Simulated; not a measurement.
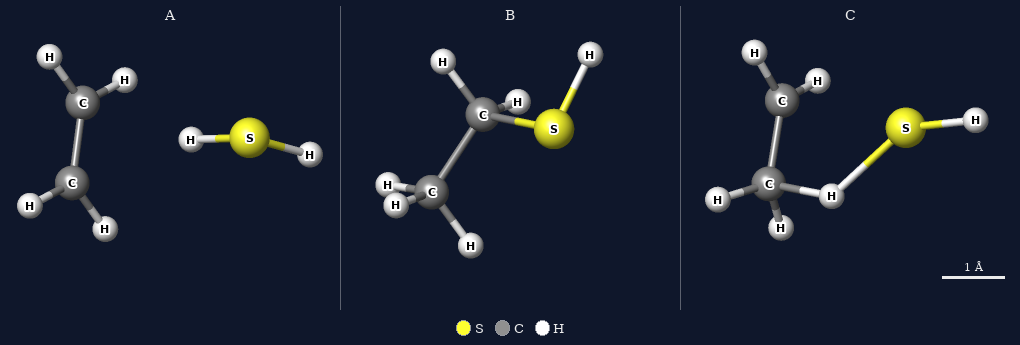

Three geometries of C₂H₆S: a saddle point and the two minima that it joins, in shuffled order. The picture is a ball-and-stick view, seen at a tilt. Sticks join atoms that are closer than about 1.2 times the sum of their covalent radii (a little more with hydrogen).

Stationary points at PBE0-D4/def2-TZVP, single-point energies with CCSD(T)/CBS, PBE-QIDH, r2SCAN-D4, wB97M-V (def2-TZVPP where no basis is named). The energies are electronic, without zero-point or thermal terms, and both ends are the minima reached downhill from the saddle, with any fragments still in contact. CCSD(T)/CBS stands for a frozen-core estimate: MP2 correlation extrapolated from def2-TZVPP and def2-QZVPP, CCSD(T) minus MP2 from the smaller set.

**Identify the saddle point and describe the reaction.**

Frame C is the saddle point. Counted by bonded pieces, B holds C₂H₆S and A holds C₂H₄ + H₂S. From B over the saddle to A, a bond forms: H–S (2.91 → 1.71 → 1.35 Å). Bonds break: C–S (1.82 → 2.57 → 4.01 Å), C–H (1.09 → 1.30 → 2.69 Å). The saddle has one imaginary mode, 1117i cm⁻¹. With CCSD(T)/CBS the barrier is 70.9 kcal/mol from B and 49.6 kcal/mol from A, and A lies 21.2 kcal/mol above B.

```
      level  barrier from B (kcal/mol)  barrier from A (kcal/mol)  A less B (kcal/mol)
CCSD(T)/CBS                       70.9                       49.6                 21.2
   PBE-QIDH                       76.2                       50.1                 26.1
  r2SCAN-D4                       66.0                       42.7                 23.3
    wB97M-V                       74.2                       52.0                 22.2
```

Against CCSD(T)/CBS, wB97M-V comes closest on the barrier from B (+3.3 kcal/mol) and PBE-QIDH misses most (+5.3 kcal/mol). At 1 of the 3 structures the mean-field solution behind PBE-QIDH isn't stable (a lower one of broken symmetry exists), so those energies are less reliable. The T1 diagnostic reaches 0.026, so the single-reference result is less sure there.

Time and hardware: 12 of the runs behind this (inputs of 9 atoms) took 2 to 63 s of wall time each (median 4 s), on 2 threads (processor not recorded). For example: r2SCAN-D4/def2-TZVPP (3 runs), 2 to 2.3 s each; wB97M-V/def2-TZVPP (3 runs), 4.4 to 6 s each; PBE0-D4/def2-TZVP vibrational analysis (3 runs), 56 to 63 s each. Launch command: `dft run in.yaml --threads 2 --pin off --events-out ev --progress --plain --max-ram 4352MiB`. Each time covers all that its run computed. The program was a development build.
